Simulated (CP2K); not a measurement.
# RM1 run of C4H4 (1,2,3-butatriene)

Aim: the energy change on altering one bond length of C4H4 (1,2,3-butatriene) at RM1, from 2 runs. 

Program for the calculation: CP2K 2026.2.

6 further runs of the same task are left out: 3 that didn't finish, 3 set aside as unsound or not needed.

**1. The structure to begin with**

C4H4: 8 atoms, total charge 0, spin state singlet. As SMILES, `C=C=C=C`. Geometry: relaxed at GFN2-xTB.

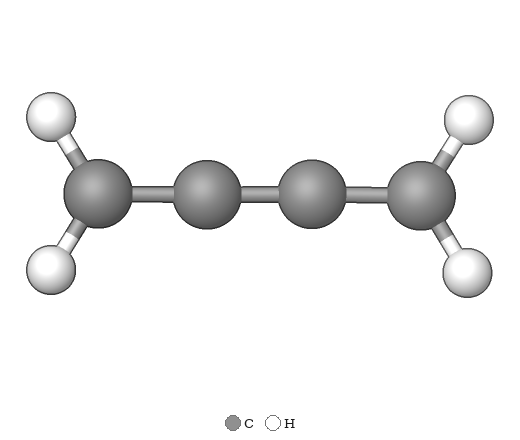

The structure, seen from a chosen angle (carbon grey, hydrogen white).

**2. Energy and forces at RM1**

The input, molecule.xyz:

```xyz
8

C     -0.700340     1.760870    -0.399730
C     -0.240940     0.568690    -0.123230
C      0.220620    -0.576360     0.124650
C      0.698260    -1.761750     0.399330
H     -0.511470     2.230240    -1.352540
H     -1.276690     2.324820     0.316650
H      1.285840    -2.312240    -0.318530
H      0.524720    -2.234280     1.353410
```

The input, mol.inp:

```
&FORCE_EVAL
  METHOD Quickstep
  &DFT
    CHARGE 0
    MULTIPLICITY 1
    &QS
      METHOD RM1
      EPS_DEFAULT 1.0E-10
      &SE
        &COULOMB
          CUTOFF [angstrom] 50
          RC_RANGE [angstrom] 0
        &END COULOMB
        &EXCHANGE
          CUTOFF [angstrom] 50
          RC_RANGE [angstrom] 0
        &END EXCHANGE
      &END SE
    &END QS
    &POISSON
      PERIODIC NONE
      POISSON_SOLVER ANALYTIC
    &END POISSON
    &SCF
      SCF_GUESS ATOMIC
      EPS_SCF 1.0E-07
      MAX_SCF 30
      &OT ON
        MINIMIZER DIIS
        PRECONDITIONER FULL_SINGLE_INVERSE
      &END OT
      &OUTER_SCF
        EPS_SCF 1.0E-07
        MAX_SCF 5
      &END OUTER_SCF
    &END SCF
    &PRINT
      &MOMENTS
        PERIODIC F
        REFERENCE COM
        MAX_MOMENT 1
      &END MOMENTS
      &MO_CUBES
        NLUMO 1
        NHOMO -1
        WRITE_CUBE F
      &END MO_CUBES
      &HIRSHFELD OFF
      &END HIRSHFELD
    &END PRINT
  &END DFT
  &SUBSYS
    &CELL
      ABC [angstrom] 14.6 16.6 14.7
      PERIODIC NONE
    &END CELL
    &TOPOLOGY
      COORD_FILE_NAME molecule.xyz
      COORD_FILE_FORMAT XYZ
      &CENTER_COORDINATES
      &END CENTER_COORDINATES
    &END TOPOLOGY
  &END SUBSYS
  &PRINT
    &FORCES ON
    &END FORCES
  &END PRINT
&END FORCE_EVAL

&GLOBAL
  PROJECT_NAME mol
  RUN_TYPE ENERGY_FORCE
  PRINT_LEVEL MEDIUM
&END GLOBAL
```

Launch:

```sh
$ OMP_NUM_THREADS=1 cp2k.psmp -i mol.inp > mol.out 2>&1
```

The log of the run:

```text
CP2K| version string:                                       CP2K version 2026.2
[...]
 GLOBAL| Method name                                                        CP2K
[...]
 GLOBAL| Run type                                                   ENERGY_FORCE
[...]
                             - Atoms:                                          8
[...]
                             - Spherical basis functions:                     20
[...]
 Number of electrons:                                                         20
[...]
     1 OT DIIS     0.80E-01    0.0     0.35209839       -16.0191139797 -1.60E+01
[...]
    27 OT DIIS     0.80E-01    0.0     0.00000007       -20.3863685242 -7.64E-13
  *** SCF run converged in    27 steps ***
  Core-core repulsion energy [eV]:                           1065.09824360652055
  Core Hamiltonian energy [eV]:                              -857.14564963951966
  Two-electron integral energy [eV]:                        -1525.38778664005963
  Electronic energy [eV]:                                   -1619.83954295954959
  Total energy [eV]:                                         -554.74129935302892
  Atomic reference energy [eV]:                               557.99147578564259
  Heat of formation [kcal/mol]:                                74.95085502473997
[...]
 SE_DIPOLE| Moment [Debye]         -0.02056265      -0.00797150      -0.00032749
 SE_DIPOLE| Derivative [a.u.]       0.00000000       0.00000000       0.00000000
 *** WARNING in qs_scf_post_se.F:140 :: Printing of MO cube files not ***
 *** implemented for Semi-Empirical method.                           ***
 ENERGY| Total FORCE_EVAL ( QS ) energy [hartree]            -20.386368524193426
 FORCES| Atomic forces [hartree/bohr]
 FORCES|   Atom     x               y               z               |f|
 FORCES|      1  7.95571247E-03 -1.96650703E-02  5.23733714E-03   2.18503559E-02
 FORCES|      2 -2.01109064E-03  7.49503553E-03 -2.83850991E-03   8.26300077E-03
 FORCES|      3  2.42959895E-03 -7.33960164E-03  2.71529548E-03   8.19423778E-03
 FORCES|      4 -7.83695923E-03  1.97630769E-02 -4.87902108E-03   2.18128858E-02
 FORCES|      5 -5.57398665E-04  3.44145175E-03 -3.40881182E-03   4.87588776E-03
 FORCES|      6 -2.84887099E-03  3.71237579E-03  1.50310824E-03   4.91499077E-03
 FORCES|      7  2.57015187E-03 -3.89614159E-03 -1.61683069E-03   4.93960944E-03
 FORCES|      8  2.98856239E-04 -3.51112645E-03  3.28743263E-03   4.81918430E-03
 FORCES| Sum     1.64798730E-16  4.99600361E-16 -1.52655666E-16
 FORCES| Total atomic force                                       5.47779969E-16
[...]
```

It took 0.97 s on 1 thread of Arm Neoverse N1, shared host; peak memory 0.14 GiB.

**3. The distorted shape**

The input, molecule.xyz:

```xyz
8

C     -0.861119     2.178104    -0.496498
C     -0.240940     0.568690    -0.123230
C      0.220620    -0.576360     0.124650
C      0.698260    -1.761750     0.399330
H     -0.672249     2.647474    -1.449308
H     -1.437469     2.742054     0.219882
H      1.285840    -2.312240    -0.318530
H      0.524720    -2.234280     1.353410
```

The input, qs.inp:

```
&GLOBAL
  PROJECT_NAME qs
  RUN_TYPE ENERGY_FORCE
  PRINT_LEVEL MEDIUM
&END GLOBAL
&FORCE_EVAL
  METHOD QUICKSTEP
  &DFT
    CHARGE 0
    MULTIPLICITY 1
    &QS
      METHOD RM1
      EPS_DEFAULT 1.0E-10
      &SE
        &COULOMB
          CUTOFF [angstrom] 50
          RC_RANGE [angstrom] 0
        &END COULOMB
        &EXCHANGE
          CUTOFF [angstrom] 50
          RC_RANGE [angstrom] 0
        &END EXCHANGE
      &END SE
    &END QS
    ! cluster boundary conditions
    &POISSON
      PERIODIC NONE
      POISSON_SOLVER ANALYTIC
    &END POISSON
    &SCF
      SCF_GUESS ATOMIC
      EPS_SCF 1.0E-07
      MAX_SCF 30
      &OT ON
        MINIMIZER DIIS
        PRECONDITIONER FULL_SINGLE_INVERSE
      &END OT
      &OUTER_SCF
        EPS_SCF 1.0E-07
        MAX_SCF 5
      &END OUTER_SCF
    &END SCF
    ! extra output
    &PRINT
      &MOMENTS
        PERIODIC F
        REFERENCE COM
        MAX_MOMENT 1
      &END MOMENTS
      &MO_CUBES
        NLUMO 1
        NHOMO -1
        WRITE_CUBE F
      &END MO_CUBES
      &HIRSHFELD OFF
      &END HIRSHFELD
    &END PRINT
  &END DFT
  ! atoms, cell and kinds
  &SUBSYS
    ! box in angstrom
    &CELL
      ABC [angstrom] 14.7 17.1 14.8
      PERIODIC NONE
    &END CELL
    &TOPOLOGY
      COORD_FILE_NAME molecule.xyz
      COORD_FILE_FORMAT XYZ
      &CENTER_COORDINATES
      &END CENTER_COORDINATES
    &END TOPOLOGY
  &END SUBSYS
  ! extra output
  &PRINT
    &FORCES ON
    &END FORCES
  &END PRINT
&END FORCE_EVAL
```

Launch:

```sh
$ OMP_NUM_THREADS=1 cp2k.psmp -i qs.inp -o qs.out
```

The log of the run:

```text
CP2K| version string:                                       CP2K version 2026.2
[...]
 GLOBAL| Method name                                                        CP2K
[...]
 GLOBAL| Run type                                                   ENERGY_FORCE
[...]
                             - Atoms:                                          8
[...]
                             - Spherical basis functions:                     20
[...]
 Number of electrons:                                                         20
[...]
     1 OT DIIS     0.80E-01    0.0     0.35406549       -16.2058412757 -1.62E+01
[...]
    24 OT DIIS     0.80E-01    0.0     0.00000007       -20.2344741773 -8.38E-13
  *** SCF run converged in    24 steps ***
  Core-core repulsion energy [eV]:                           1002.13236565122145
  Core Hamiltonian energy [eV]:                              -849.25500753851350
  Two-electron integral energy [eV]:                        -1406.97080417392499
  Electronic energy [eV]:                                   -1552.74040962547588
  Total energy [eV]:                                         -550.60804397425454
  Atomic reference energy [eV]:                               557.99147578564259
  Heat of formation [kcal/mol]:                               170.26599594022190
[...]
 SE_DIPOLE| Moment [Debye]         -0.09202882       0.16805577      -0.04235640
 SE_DIPOLE| Derivative [a.u.]       0.00000000       0.00000000       0.00000000
 *** WARNING in qs_scf_post_se.F:140 :: Printing of MO cube files not ***
 *** implemented for Semi-Empirical method.                           ***
 ENERGY| Total FORCE_EVAL ( QS ) energy [hartree]            -20.234474177306385
 FORCES| Atomic forces [hartree/bohr]
 FORCES|   Atom     x               y               z               |f|
 FORCES|      1  6.39834584E-02 -1.64553919E-01  3.84479694E-02   1.80693447E-01
 FORCES|      2 -6.02921579E-02  1.58942113E-01 -3.79509543E-02   1.74178111E-01
 FORCES|      3 -1.48910889E-02  3.65931843E-02 -7.19672116E-03   4.01571719E-02
 FORCES|      4 -3.81324704E-03  9.68078471E-03 -2.50793271E-03   1.07027180E-02
 FORCES|      5  5.79801735E-03 -1.65140596E-02  4.30601832E-03   1.80242327E-02
 FORCES|      6  6.28159575E-03 -1.65856342E-02  3.20020019E-03   1.80217365E-02
 FORCES|      7  2.72640951E-03 -3.97955896E-03 -1.86764180E-03   5.17284102E-03
 FORCES|      8  2.07012734E-04 -3.58290951E-03  3.56906199E-03   5.06145219E-03
 FORCES| Sum     1.54390389E-16  1.94289029E-16  1.04083409E-16
 FORCES| Total atomic force                                       2.69105881E-16
[...]
```

Wall time 1.5 s (1 thread of Arm Neoverse N1, shared host); peak memory 0.14 GiB.

**4. What came out**

At RM1:

| quantity | value |
| --- | --- |
| first shape: total energy | -20.38637 Eh |
| first shape: dipole moment | 0.02 D |
| first shape: heat of formation at this unrelaxed shape | 75.0 kcal/mol |
| first shape: largest force on an atom | 1.124 eV/Å |
| distorted shape: total energy | -20.23447 Eh |
| distorted shape: dipole moment | 0.20 D |
| distorted shape: heat of formation at this unrelaxed shape | 170.3 kcal/mol |
| distorted shape: largest force on an atom | 9.292 eV/Å |
| energy change with the C1–C2 bond stretched from 1.307 to 1.765 Å | 4.133 eV |

What this shows: With the C1–C2 bond stretched from 1.307 to 1.765 Å the energy rises by 4.13 eV (399 kJ/mol). The first shape isn't relaxed at this level, so the change isn't measured from a minimum. The largest force (first shape) is 1.12 eV/Å: the shape isn't a stationary point for this species at this level.
